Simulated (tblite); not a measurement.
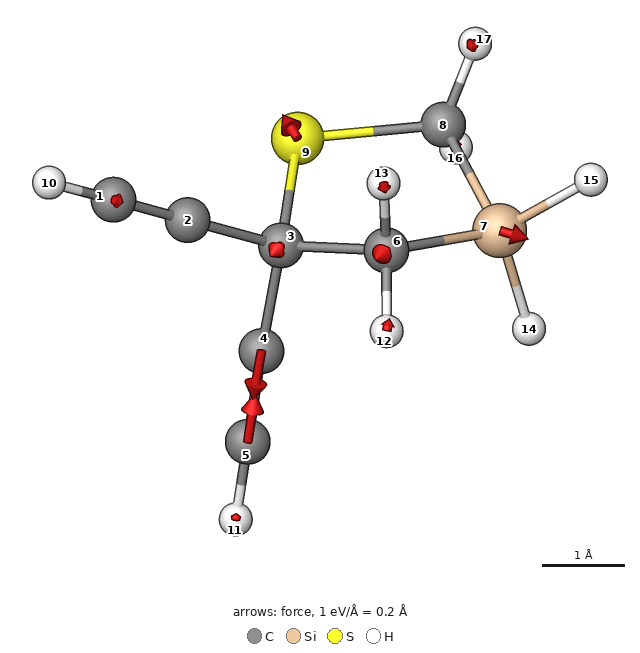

Starting geometry of C7H8SSi with the computed forces as red arrows. The picture is a ball-and-stick view, seen at a tilt.

Method: GFN2-xTB geometry optimisation, gas phase in tblite. 

Q: Is this structure relaxed? If not, where do the atoms go?

A: It isn't relaxed: the largest force vector, on C4, is 3.43 eV/Å. The final displacements have little in common with the starting forces (cosine between the two patterns 0.10). The largest move after the best rigid fit is that of H16, 0.85 Å. Largest moves by element: H 0.85 Å, C 0.51 Å, S 0.36 Å, Si 0.18 Å. Some distances before and after: C3–S9 1.809 → 1.875 Å, C6–Si7 1.849 → 1.906 Å, Si7–C8 1.865 → 1.912 Å, C2–C3 1.485 → 1.447 Å. Bond angles that change, for instance: C3–S9–C8 107.1° → 95.8°, S9–C8–H17 112.8° → 106.0°, H16–C8–H17 114.7° → 108.3°. Among other motions, torsion angles change about C8–S9 by about 30°, Si7–C8 by about 25°, C3–S9 by about 25°. Over 119 geometry steps the energy falls by 45.5 kJ/mol.

Timing: the GFN2-xTB geometry optimisation behind this (17 atoms in its input) took 1.7 s of wall time on one thread of Arm Neoverse N1, with a peak memory of 0.18 GiB. The host was shared with other jobs.
